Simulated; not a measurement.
**Run report: Si₂N₃H₁₀Cl, molecular dynamics (part 1 of 3)**

Si₂N₃H₁₀Cl, computed with RHF/def2-SVP.

It belongs to a series of runs on one base structure; here: dynamics from the highest image of the converged band.

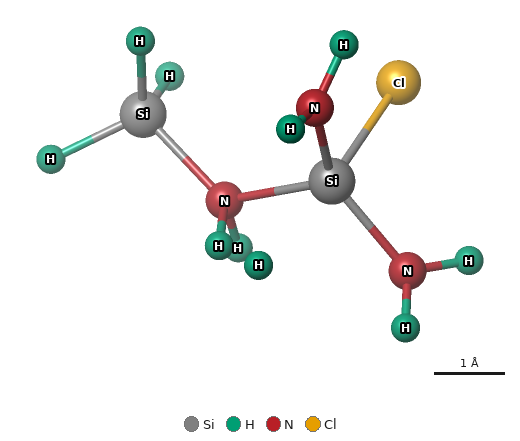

*The structure as given in the input (ball-and-stick view, seen at a tilt).*

**Input file**
```yaml
crystal:
  periodic: [false, false, false]
  atoms:
    - { symbol: Si, position_ang: [-0.496656, -0.283781, -0.16609] }
    - { symbol: H, position_ang: [-0.111634, -1.534093, 1.181812] }
    - { symbol: "N", position_ang: [1.016978, 0.389879, 0.216207] }
    - { symbol: H, position_ang: [1.700949, -0.091278, 0.762104] }
    - { symbol: H, position_ang: [1.372794, 1.178116, -0.285998] }
    - { symbol: Cl, position_ang: [-1.155667, 1.272674, -1.509561] }
    - { symbol: "N", position_ang: [-0.922235, -1.620031, -1.133027] }
    - { symbol: H, position_ang: [-0.635623, -2.549881, -0.905592] }
    - { symbol: H, position_ang: [-1.156452, -1.493951, -2.097538] }
    - { symbol: "N", position_ang: [-1.743378, -0.029472, 1.176946] }
    - { symbol: H, position_ang: [-2.596854, -0.503046, 0.9161] }
    - { symbol: Si, position_ang: [-2.033759, 1.473059, 2.087072] }
    - { symbol: H, position_ang: [-2.546494, 1.104971, 3.425429] }
    - { symbol: H, position_ang: [-0.755578, 2.191058, 2.214587] }
    - { symbol: H, position_ang: [-3.045505, 2.298507, 1.399135] }
    - { symbol: H, position_ang: [-0.94559, -0.929528, 1.528614] }
basis:
  gaussian: { orbitals: def2-SVP }
hamiltonian:
  xc: hf
md:
  timestep: 0.5
  n_steps: 200
  ensemble: nve
  temperature: 100.0
  initial_velocities: maxwell_boltzmann
  seed: 5042
```

Run on 4 threads of Arm Neoverse V1, 24 GiB of memory available, shared host.

Launched with:
```bash
dft run input.yaml --threads 4 --pin off --max-ram 5120MiB --backend cpu --events-out ev --progress --plain --runs-dir out
```

**Output**
```
Engine: dft, aarch64-unknown-linux-gnu
Functional definition: HF
  exchange = exact_x
  correlation = 0
1550 factors; integrals over basis functions are off by at most 4.5e-4 eV
mean field evaluation 1: about -32815.9465 eV, gradient 4.5e1 eV
mean field evaluation 2: about -32816.0047 eV, gradient 4.5e1 eV
mean field evaluation 4: about -32820.6920 eV, gradient 3.7e0 eV
mean field evaluation 8: about -32820.7447 eV, gradient 2.2e-1 eV
mean field -32820.74486921 eV, -1206.1401272435 hartree, gradient 5.8e-5 eV, S^2 0.000000; 0 other end points of the search recorded, 0 dependent functions left out
the calculation of the forces begins
reference -32820.74486921 eV, -1206.1401272435 hartree; 38, 38 occupied and 108, 108 virtual orbitals, 1550 factors
md step     0: t =     0.00 fs  T =   100.0 K  F+E_penalty+E_count = -32820.74486921 eV  E_kin = 0.180964 eV  conserved = -32820.56390521 eV  (35 SCF iters)
these checks for a lower state are left out or cut short: starts, cluster_reference, orbital_swaps, neighbouring_geometries, increment
1550 factors; integrals over basis functions are off by at most 4.5e-4 eV
mean field evaluation 16: about -32820.7405 eV, gradient 2.0e-3 eV
mean field -32820.74053778 eV, -1206.1399680665 hartree, gradient 2.4e-5 eV, S^2 0.000000; 0 other end points of the search recorded, 0 dependent functions left out
the calculation of the forces begins
reference -32820.74053778 eV, -1206.1399680665 hartree; 38, 38 occupied and 108, 108 virtual orbitals, 1550 factors
md step     1: t =     0.50 fs  T =    97.6 K  F+E_penalty+E_count = -32820.74053778 eV  E_kin = 0.176710 eV  conserved = -32820.56382736 eV  (26 SCF iters)
[... from here on the SCF iterations and repeated set-up lines of each step are left out, up to the last step ...]
md step     2: t =     1.00 fs  T =    91.4 K  F+E_penalty+E_count = -32820.72902820 eV  E_kin = 0.165381 eV  conserved = -32820.56364688 eV  (27 SCF iters)
md step     3: t =     1.50 fs  T =    82.7 K  F+E_penalty+E_count = -32820.71312550 eV  E_kin = 0.149693 eV  conserved = -32820.56343293 eV  (28 SCF iters)
md step     4: t =     2.00 fs  T =    73.4 K  F+E_penalty+E_count = -32820.69615885 eV  E_kin = 0.132901 eV  conserved = -32820.56325781 eV  (28 SCF iters)
md step     5: t =     2.50 fs  T =    65.0 K  F+E_penalty+E_count = -32820.68087370 eV  E_kin = 0.117707 eV  conserved = -32820.56316660 eV  (27 SCF iters)
md step     6: t =     3.00 fs  T =    58.3 K  F+E_penalty+E_count = -32820.66872825 eV  E_kin = 0.105568 eV  conserved = -32820.56316043 eV  (28 SCF iters)
md step     7: t =     3.50 fs  T =    53.4 K  F+E_penalty+E_count = -32820.65986667 eV  E_kin = 0.096664 eV  conserved = -32820.56320218 eV  (28 SCF iters)
md step     8: t =     4.00 fs  T =    50.0 K  F+E_penalty+E_count = -32820.65368984 eV  E_kin = 0.090452 eV  conserved = -32820.56323814 eV  (27 SCF iters)
md step     9: t =     4.50 fs  T =    47.8 K  F+E_penalty+E_count = -32820.64968639 eV  E_kin = 0.086461 eV  conserved = -32820.56322527 eV  (27 SCF iters)
md step    10: t =     5.00 fs  T =    46.9 K  F+E_penalty+E_count = -32820.64809469 eV  E_kin = 0.084942 eV  conserved = -32820.56315316 eV  (27 SCF iters)
md step    11: t =     5.50 fs  T =    48.1 K  F+E_penalty+E_count = -32820.65005589 eV  E_kin = 0.087005 eV  conserved = -32820.56305074 eV  (26 SCF iters)
md step    12: t =     6.00 fs  T =    52.1 K  F+E_penalty+E_count = -32820.65716349 eV  E_kin = 0.094192 eV  conserved = -32820.56297109 eV  (27 SCF iters)
md step    13: t =     6.50 fs  T =    59.5 K  F+E_penalty+E_count = -32820.67065505 eV  E_kin = 0.107697 eV  conserved = -32820.56295802 eV  (26 SCF iters)
md step    14: t =     7.00 fs  T =    70.6 K  F+E_penalty+E_count = -32820.69076091 eV  E_kin = 0.127747 eV  conserved = -32820.56301364 eV  (27 SCF iters)
md step    15: t =     7.50 fs  T =    84.9 K  F+E_penalty+E_count = -32820.71669514 eV  E_kin = 0.153602 eV  conserved = -32820.56309363 eV  (28 SCF iters)
md step    16: t =     8.00 fs  T =   101.8 K  F+E_penalty+E_count = -32820.74736129 eV  E_kin = 0.184223 eV  conserved = -32820.56313803 eV  (35 SCF iters)
md step    17: t =     8.50 fs  T =   121.1 K  F+E_penalty+E_count = -32820.78230795 eV  E_kin = 0.219188 eV  conserved = -32820.56312038 eV  (34 SCF iters)
md step    18: t =     9.00 fs  T =   143.2 K  F+E_penalty+E_count = -32820.82219496 eV  E_kin = 0.259109 eV  conserved = -32820.56308605 eV  (34 SCF iters)
md step    19: t =     9.50 fs  T =   168.6 K  F+E_penalty+E_count = -32820.86821269 eV  E_kin = 0.305062 eV  conserved = -32820.56315043 eV  (34 SCF iters)
md step    20: t =    10.00 fs  T =   197.3 K  F+E_penalty+E_count = -32820.92050223 eV  E_kin = 0.357068 eV  conserved = -32820.56343446 eV  (34 SCF iters)
md step    21: t =    10.50 fs  T =   228.0 K  F+E_penalty+E_count = -32820.97656178 eV  E_kin = 0.412635 eV  conserved = -32820.56392718 eV  (34 SCF iters)
md step    22: t =    11.00 fs  T =   258.3 K  F+E_penalty+E_count = -32821.03168376 eV  E_kin = 0.467365 eV  conserved = -32820.56431836 eV  (34 SCF iters)
md step    23: t =    11.50 fs  T =   287.1 K  F+E_penalty+E_count = -32821.08355544 eV  E_kin = 0.519496 eV  conserved = -32820.56405936 eV  (37 SCF iters)
md step    24: t =    12.00 fs  T =   318.5 K  F+E_penalty+E_count = -32821.13945713 eV  E_kin = 0.576452 eV  conserved = -32820.56300476 eV  (34 SCF iters)
md step    25: t =    12.50 fs  T =   361.7 K  F+E_penalty+E_count = -32821.21675920 eV  E_kin = 0.654617 eV  conserved = -32820.56214226 eV  (33 SCF iters)
md step    26: t =    13.00 fs  T =   422.9 K  F+E_penalty+E_count = -32821.32806688 eV  E_kin = 0.765314 eV  conserved = -32820.56275288 eV  (33 SCF iters)
md step    27: t =    13.50 fs  T =   497.0 K  F+E_penalty+E_count = -32821.46390608 eV  E_kin = 0.899407 eV  conserved = -32820.56449921 eV  (34 SCF iters)
md step    28: t =    14.00 fs  T =   570.3 K  F+E_penalty+E_count = -32821.59777285 eV  E_kin = 1.031969 eV  conserved = -32820.56580365 eV  (34 SCF iters)
md step    29: t =    14.50 fs  T =   631.4 K  F+E_penalty+E_count = -32821.70854962 eV  E_kin = 1.142691 eV  conserved = -32820.56585837 eV  (34 SCF iters)
md step    30: t =    15.00 fs  T =   678.8 K  F+E_penalty+E_count = -32821.79334153 eV  E_kin = 1.228303 eV  conserved = -32820.56503852 eV  (34 SCF iters)
md step    31: t =    15.50 fs  T =   717.9 K  F+E_penalty+E_count = -32821.86316722 eV  E_kin = 1.299120 eV  conserved = -32820.56404749 eV  (33 SCF iters)
md step    32: t =    16.00 fs  T =   756.6 K  F+E_penalty+E_count = -32821.93260142 eV  E_kin = 1.369247 eV  conserved = -32820.56335432 eV  (34 SCF iters)
md step    33: t =    16.50 fs  T =   800.7 K  F+E_penalty+E_count = -32822.01213741 eV  E_kin = 1.448972 eV  conserved = -32820.56316517 eV  (33 SCF iters)
md step    34: t =    17.00 fs  T =   851.5 K  F+E_penalty+E_count = -32822.10450780 eV  E_kin = 1.540955 eV  conserved = -32820.56355265 eV  (33 SCF iters)
md step    35: t =    17.50 fs  T =   905.7 K  F+E_penalty+E_count = -32822.20343463 eV  E_kin = 1.638948 eV  conserved = -32820.56448707 eV  (32 SCF iters)
md step    36: t =    18.00 fs  T =   955.3 K  F+E_penalty+E_count = -32822.29446780 eV  E_kin = 1.728777 eV  conserved = -32820.56569039 eV  (33 SCF iters)
md step    37: t =    18.50 fs  T =   991.1 K  F+E_penalty+E_count = -32822.36000506 eV  E_kin = 1.793582 eV  conserved = -32820.56642329 eV  (33 SCF iters)
md step    38: t =    19.00 fs  T =  1008.6 K  F+E_penalty+E_count = -32822.39096795 eV  E_kin = 1.825268 eV  conserved = -32820.56570002 eV  (33 SCF iters)
md step    39: t =    19.50 fs  T =  1015.1 K  F+E_penalty+E_count = -32822.40044388 eV  E_kin = 1.836891 eV  conserved = -32820.56355321 eV  (33 SCF iters)
md step    40: t =    20.00 fs  T =  1027.1 K  F+E_penalty+E_count = -32822.42076783 eV  E_kin = 1.858665 eV  conserved = -32820.56210322 eV  (34 SCF iters)
md step    41: t =    20.50 fs  T =  1055.1 K  F+E_penalty+E_count = -32822.47254503 eV  E_kin = 1.909306 eV  conserved = -32820.56323921 eV  (34 SCF iters)
md step    42: t =    21.00 fs  T =  1090.6 K  F+E_penalty+E_count = -32822.53915530 eV  E_kin = 1.973573 eV  conserved = -32820.56558262 eV  (33 SCF iters)
md step    43: t =    21.50 fs  T =  1115.6 K  F+E_penalty+E_count = -32822.58552291 eV  E_kin = 2.018872 eV  conserved = -32820.56665068 eV  (33 SCF iters)
md step    44: t =    22.00 fs  T =  1120.5 K  F+E_penalty+E_count = -32822.59363672 eV  E_kin = 2.027696 eV  conserved = -32820.56594096 eV  (33 SCF iters)
md step    45: t =    22.50 fs  T =  1109.5 K  F+E_penalty+E_count = -32822.57219114 eV  E_kin = 2.007774 eV  conserved = -32820.56441710 eV  (33 SCF iters)
md step    46: t =    23.00 fs  T =  1094.5 K  F+E_penalty+E_count = -32822.54362768 eV  E_kin = 1.980581 eV  conserved = -32820.56304675 eV  (36 SCF iters)
md step    47: t =    23.50 fs  T =  1086.8 K  F+E_penalty+E_count = -32822.52910218 eV  E_kin = 1.966770 eV  conserved = -32820.56233170 eV  (26 SCF iters)
md step    48: t =    24.00 fs  T =  1092.7 K  F+E_penalty+E_count = -32822.53988717 eV  E_kin = 1.977463 eV  conserved = -32820.56242456 eV  (27 SCF iters)
md step    49: t =    24.50 fs  T =  1111.4 K  F+E_penalty+E_count = -32822.57445386 eV  E_kin = 2.011177 eV  conserved = -32820.56327637 eV  (26 SCF iters)
md step    50: t =    25.00 fs  T =  1135.4 K  F+E_penalty+E_count = -32822.61931302 eV  E_kin = 2.054685 eV  conserved = -32820.56462841 eV  (34 SCF iters)
md step    51: t =    25.50 fs  T =  1153.7 K  F+E_penalty+E_count = -32822.65366314 eV  E_kin = 2.087792 eV  conserved = -32820.56587118 eV  (32 SCF iters)
md step    52: t =    26.00 fs  T =  1156.9 K  F+E_penalty+E_count = -32822.65956862 eV  E_kin = 2.093559 eV  conserved = -32820.56600953 eV  (33 SCF iters)
md step    53: t =    26.50 fs  T =  1145.3 K  F+E_penalty+E_count = -32822.63695472 eV  E_kin = 2.072586 eV  conserved = -32820.56436861 eV  (33 SCF iters)
md step    54: t =    27.00 fs  T =  1132.6 K  F+E_penalty+E_count = -32822.61174899 eV  E_kin = 2.049682 eV  conserved = -32820.56206729 eV  (27 SCF iters)
md step    55: t =    27.50 fs  T =  1136.2 K  F+E_penalty+E_count = -32822.61770544 eV  E_kin = 2.056031 eV  conserved = -32820.56167475 eV  (27 SCF iters)
md step    56: t =    28.00 fs  T =  1158.7 K  F+E_penalty+E_count = -32822.66043336 eV  E_kin = 2.096744 eV  conserved = -32820.56368889 eV  (34 SCF iters)
md step    57: t =    28.50 fs  T =  1185.3 K  F+E_penalty+E_count = -32822.71064233 eV  E_kin = 2.144896 eV  conserved = -32820.56574649 eV  (33 SCF iters)
md step    58: t =    29.00 fs  T =  1199.4 K  F+E_penalty+E_count = -32822.73664424 eV  E_kin = 2.170510 eV  conserved = -32820.56613472 eV  (33 SCF iters)
md step    59: t =    29.50 fs  T =  1196.5 K  F+E_penalty+E_count = -32822.73039231 eV  E_kin = 2.165228 eV  conserved = -32820.56516454 eV  (32 SCF iters)
md step    60: t =    30.00 fs  T =  1183.3 K  F+E_penalty+E_count = -32822.70516105 eV  E_kin = 2.141337 eV  conserved = -32820.56382425 eV  (33 SCF iters)
md step    61: t =    30.50 fs  T =  1170.6 K  F+E_penalty+E_count = -32822.68122097 eV  E_kin = 2.118426 eV  conserved = -32820.56279517 eV  (34 SCF iters)
md step    62: t =    31.00 fs  T =  1167.3 K  F+E_penalty+E_count = -32822.67470975 eV  E_kin = 2.112329 eV  conserved = -32820.56238073 eV  (34 SCF iters)
md step    63: t =    31.50 fs  T =  1176.7 K  F+E_penalty+E_count = -32822.69216632 eV  E_kin = 2.129479 eV  conserved = -32820.56268761 eV  (34 SCF iters)
md step    64: t =    32.00 fs  T =  1196.3 K  F+E_penalty+E_count = -32822.72861578 eV  E_kin = 2.164934 eV  conserved = -32820.56368131 eV  (33 SCF iters)
md step    65: t =    32.50 fs  T =  1217.6 K  F+E_penalty+E_count = -32822.76847644 eV  E_kin = 2.203423 eV  conserved = -32820.56505379 eV  (33 SCF iters)
md step    66: t =    33.00 fs  T =  1229.6 K  F+E_penalty+E_count = -32822.79113522 eV  E_kin = 2.225109 eV  conserved = -32820.56602641 eV  (32 SCF iters)
md step    67: t =    33.50 fs  T =  1225.6 K  F+E_penalty+E_count = -32822.78342064 eV  E_kin = 2.217876 eV  conserved = -32820.56554489 eV  (32 SCF iters)
md step    68: t =    34.00 fs  T =  1210.8 K  F+E_penalty+E_count = -32822.75458607 eV  E_kin = 2.191112 eV  conserved = -32820.56347377 eV  (35 SCF iters)
md step    69: t =    34.50 fs  T =  1201.5 K  F+E_penalty+E_count = -32822.73601050 eV  E_kin = 2.174238 eV  conserved = -32820.56177280 eV  (40 SCF iters)
md step    70: t =    35.00 fs  T =  1210.0 K  F+E_penalty+E_count = -32822.75221740 eV  E_kin = 2.189692 eV  conserved = -32820.56252585 eV  (36 SCF iters)
md step    71: t =    35.50 fs  T =  1231.0 K  F+E_penalty+E_count = -32822.79242578 eV  E_kin = 2.227681 eV  conserved = -32820.56474473 eV  (35 SCF iters)
md step    72: t =    36.00 fs  T =  1247.7 K  F+E_penalty+E_count = -32822.82381254 eV  E_kin = 2.257806 eV  conserved = -32820.56600662 eV  (35 SCF iters)
md step    73: t =    36.50 fs  T =  1249.0 K  F+E_penalty+E_count = -32822.82579467 eV  E_kin = 2.260167 eV  conserved = -32820.56562777 eV  (35 SCF iters)
md step    74: t =    37.00 fs  T =  1236.5 K  F+E_penalty+E_count = -32822.80212731 eV  E_kin = 2.237700 eV  conserved = -32820.56442765 eV  (35 SCF iters)
md step    75: t =    37.50 fs  T =  1219.6 K  F+E_penalty+E_count = -32822.77030650 eV  E_kin = 2.207020 eV  conserved = -32820.56328678 eV  (36 SCF iters)
md step    76: t =    38.00 fs  T =  1207.6 K  F+E_penalty+E_count = -32822.74804561 eV  E_kin = 2.185403 eV  conserved = -32820.56264279 eV  (36 SCF iters)
md step    77: t =    38.50 fs  T =  1206.4 K  F+E_penalty+E_count = -32822.74569536 eV  E_kin = 2.183068 eV  conserved = -32820.56262741 eV  (36 SCF iters)
md step    78: t =    39.00 fs  T =  1215.9 K  F+E_penalty+E_count = -32822.76359816 eV  E_kin = 2.200354 eV  conserved = -32820.56324419 eV  (36 SCF iters)
md step    79: t =    39.50 fs  T =  1231.0 K  F+E_penalty+E_count = -32822.79203303 eV  E_kin = 2.227670 eV  conserved = -32820.56436295 eV  (35 SCF iters)
md step    80: t =    40.00 fs  T =  1242.4 K  F+E_penalty+E_count = -32822.81381745 eV  E_kin = 2.248279 eV  conserved = -32820.56553846 eV  (35 SCF iters)
md step    81: t =    40.50 fs  T =  1241.2 K  F+E_penalty+E_count = -32822.81198306 eV  E_kin = 2.246104 eV  conserved = -32820.56587928 eV  (35 SCF iters)
md step    82: t =    41.00 fs  T =  1226.1 K  F+E_penalty+E_count = -32822.78339798 eV  E_kin = 2.218809 eV  conserved = -32820.56458942 eV  (35 SCF iters)
md step    83: t =    41.50 fs  T =  1208.3 K  F+E_penalty+E_count = -32822.74894487 eV  E_kin = 2.186517 eV  conserved = -32820.56242758 eV  (36 SCF iters)
md step    84: t =    42.00 fs  T =  1203.9 K  F+E_penalty+E_count = -32822.74043880 eV  E_kin = 2.178622 eV  conserved = -32820.56181659 eV  (35 SCF iters)
md step    85: t =    42.50 fs  T =  1217.3 K  F+E_penalty+E_count = -32822.76650927 eV  E_kin = 2.202915 eV  conserved = -32820.56359437 eV  (36 SCF iters)
md step    86: t =    43.00 fs  T =  1235.5 K  F+E_penalty+E_count = -32822.80141409 eV  E_kin = 2.235814 eV  conserved = -32820.56560051 eV  (35 SCF iters)
md step    87: t =    43.50 fs  T =  1242.6 K  F+E_penalty+E_count = -32822.81459328 eV  E_kin = 2.248625 eV  conserved = -32820.56596803 eV  (35 SCF iters)
md step    88: t =    44.00 fs  T =  1234.2 K  F+E_penalty+E_count = -32822.79846212 eV  E_kin = 2.233542 eV  conserved = -32820.56492027 eV  (35 SCF iters)
md step    89: t =    44.50 fs  T =  1217.8 K  F+E_penalty+E_count = -32822.76738541 eV  E_kin = 2.203863 eV  conserved = -32820.56352255 eV  (36 SCF iters)
md step    90: t =    45.00 fs  T =  1204.6 K  F+E_penalty+E_count = -32822.74241338 eV  E_kin = 2.179881 eV  conserved = -32820.56253197 eV  (34 SCF iters)
md step    91: t =    45.50 fs  T =  1202.9 K  F+E_penalty+E_count = -32822.73907610 eV  E_kin = 2.176835 eV  conserved = -32820.56224080 eV  (26 SCF iters)
md step    92: t =    46.00 fs  T =  1215.4 K  F+E_penalty+E_count = -32822.76205819 eV  E_kin = 2.199379 eV  conserved = -32820.56267915 eV  (26 SCF iters)
md step    93: t =    46.50 fs  T =  1238.2 K  F+E_penalty+E_count = -32822.80438932 eV  E_kin = 2.240649 eV  conserved = -32820.56373986 eV  (36 SCF iters)
md step    94: t =    47.00 fs  T =  1262.3 K  F+E_penalty+E_count = -32822.84940391 eV  E_kin = 2.284293 eV  conserved = -32820.56511105 eV  (33 SCF iters)
md step    95: t =    47.50 fs  T =  1276.6 K  F+E_penalty+E_count = -32822.87635133 eV  E_kin = 2.310257 eV  conserved = -32820.56609413 eV  (32 SCF iters)
md step    96: t =    48.00 fs  T =  1274.3 K  F+E_penalty+E_count = -32822.87176286 eV  E_kin = 2.306064 eV  conserved = -32820.56569920 eV  (32 SCF iters)
md step    97: t =    48.50 fs  T =  1259.9 K  F+E_penalty+E_count = -32822.84370903 eV  E_kin = 2.280034 eV  conserved = -32820.56367481 eV  (33 SCF iters)
md step    98: t =    49.00 fs  T =  1249.6 K  F+E_penalty+E_count = -32822.82321057 eV  E_kin = 2.261406 eV  conserved = -32820.56180497 eV  (33 SCF iters)
md step    99: t =    49.50 fs  T =  1257.1 K  F+E_penalty+E_count = -32822.83732277 eV  E_kin = 2.274954 eV  conserved = -32820.56236846 eV  (26 SCF iters)
md step   100: t =    50.00 fs  T =  1278.2 K  F+E_penalty+E_count = -32822.87786962 eV  E_kin = 2.313167 eV  conserved = -32820.56470260 eV  (33 SCF iters)
md step   101: t =    50.50 fs  T =  1295.4 K  F+E_penalty+E_count = -32822.91042625 eV  E_kin = 2.344179 eV  conserved = -32820.56624691 eV  (33 SCF iters)
md step   102: t =    51.00 fs  T =  1295.5 K  F+E_penalty+E_count = -32822.91030524 eV  E_kin = 2.344309 eV  conserved = -32820.56599661 eV  (31 SCF iters)
md step   103: t =    51.50 fs  T =  1279.0 K  F+E_penalty+E_count = -32822.87917413 eV  E_kin = 2.314489 eV  conserved = -32820.56468556 eV  (33 SCF iters)
md step   104: t =    52.00 fs  T =  1255.9 K  F+E_penalty+E_count = -32822.83597148 eV  E_kin = 2.272667 eV  conserved = -32820.56330435 eV  (33 SCF iters)
md step   105: t =    52.50 fs  T =  1237.5 K  F+E_penalty+E_count = -32822.80191667 eV  E_kin = 2.239484 eV  conserved = -32820.56243244 eV  (34 SCF iters)
```

Time and hardware: the run behind this (16 atoms in its input) took 5.6 min (wall time) on 4 threads of Arm Neoverse V1. The machine was shared, and the program was a development build.
